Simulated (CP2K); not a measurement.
# Hexafluoropropene: bond lengths and angles

Hexafluoropropene (C₃F₆), its geometry optimised with PBE in CP2K.

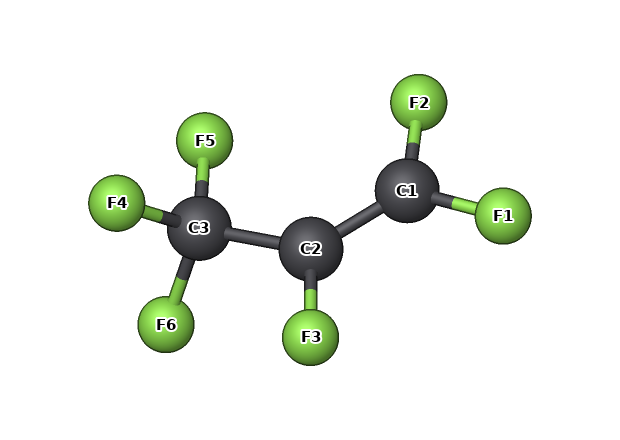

The atoms don't lie in one plane. Among the bonds the shortest is a C–F bond with 1.323 Å, the longest a C–C bond with 1.498 Å. The four neighbours of C3 form a tetrahedron. As a rule a carbon–carbon single bond measures about 1.54 Å, a double bond 1.34 Å and a triple bond 1.20 Å, so the lengths tell the bonds apart.

| bond | length (Å) |
| --- | --- |
| F1–C1 | 1.324 |
| C1–F2 | 1.323 |
| C1–C2 | 1.339 |
| C2–F3 | 1.357 |
| C2–C3 | 1.498 |
| C3–F4 | 1.369 |
| C3–F5 | 1.365 |
| C3–F6 | 1.370 |

```
   angle  degrees
F1–C1–F2    112.1
F1–C1–C2    122.7
F2–C1–C2    125.2
C1–C2–F3    119.1
C1–C2–C3    126.4
F3–C2–C3    114.4
C2–C3–F4    110.7
C2–C3–F5    112.3
C2–C3–F6    109.5
F4–C3–F5    108.0
F4–C3–F6    107.4
F5–C3–F6    108.7
```

Measured cost: 6.4 min on 2 threads of Arm Neoverse V1, shared host (CP2K, relaxation, PBE, C3F6, 9 atoms, basis TZV2P-MOLOPT).
